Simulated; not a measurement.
# 1T-MgBr₂ 5 layers: how its atoms lie

1T-MgBr₂ 5 layers; a = 3.820 Å in the plane. The picture shows the structure after relaxing cell and atoms with PBE with D3(BJ) dispersion.

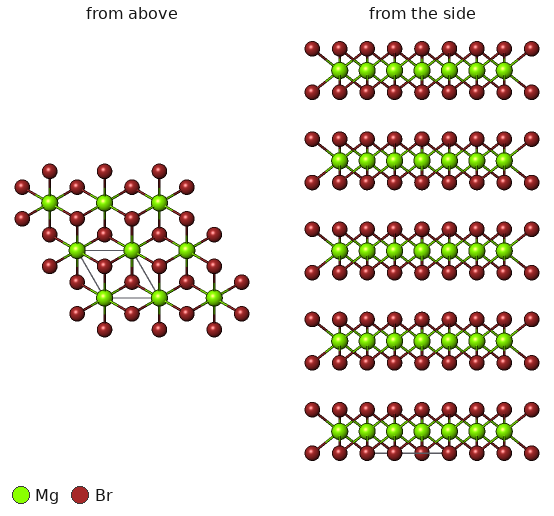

Five layers lie on one another. The gap between them, from the highest nuclei of one to the lowest of the next, measures 3.26 or 3.27 Å, and no bonds cross it. The closest atoms on its two sides are 3.94 Å apart. Each Mg has six Br neighbours, 2.67–2.68 Å away, at the corners of an octahedron. Seen from above, the upper and lower neighbours of Mg show at different places, turned by about 60°, which tells the octahedron from a prism.

Run time: 5.1 min on 4 threads of Arm Neoverse V1, shared host (cell relaxation, PBE-D3(BJ), MgBr2, 15 atoms, k-mesh 12×12×1, cutoff 420 eV).
